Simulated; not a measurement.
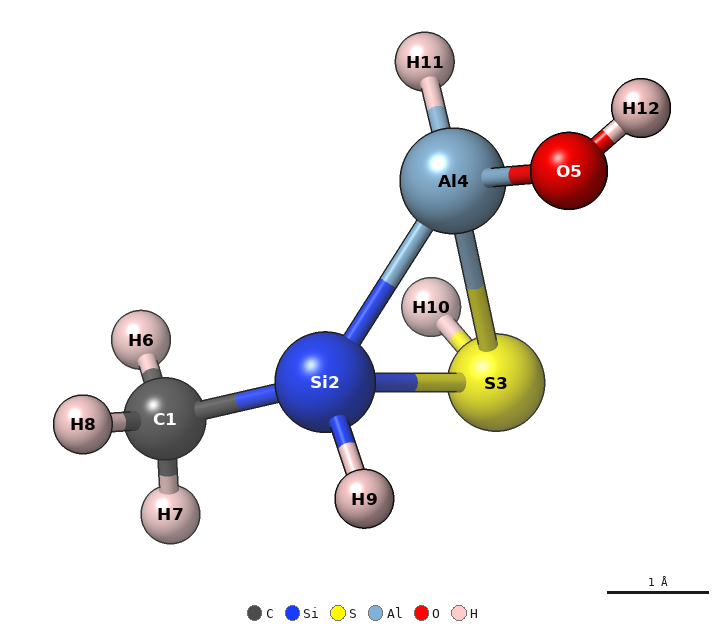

Orthographic view. Distant atoms are faded towards the background colour. The computed structure is the end point of a PBE0-D4/def2-TZVP optimisation. No frequency run is at hand to confirm it as a minimum.

Give the geometry as a Z-matrix, atoms in numerical order, with these reference atoms: 2 to 1; 3 to 2, 1; 4 to 2, 1, 3; 5 to 4, 2, 1; 6 to 1, 2, 3; 7 to 1, 6, 2; 8 to 1, 6, 7; 9 to 2, 1, 6; 10 to 3, 2, 9; 11 to 4, 5, 2; 12 to 5, 4, 11.

```
C  
Si   1   1.872
S    2   2.267   1   109.1
Al   2   2.383   1   130.5   3    77.9
O    4   1.703   2   117.1   1   163.3
H    1   1.092   2   111.1   3   -64.2
H    1   1.092   6   109.0   2  -122.7
H    1   1.094   6   107.8   7  -117.4
H    2   1.490   1   110.1   6  -173.0
H    3   1.345   2    94.6   9   161.7
H    4   1.587   5   122.8   2   177.9
H    5   0.955   4   122.7  11   -20.7
```

Time and hardware: the PBE0-D4/def2-TZVP relaxation behind this (12 atoms in its input) needed 50 s of wall time on 4 threads of Arm Neoverse V2. The host was shared, so the time is rough. The program was a development build.
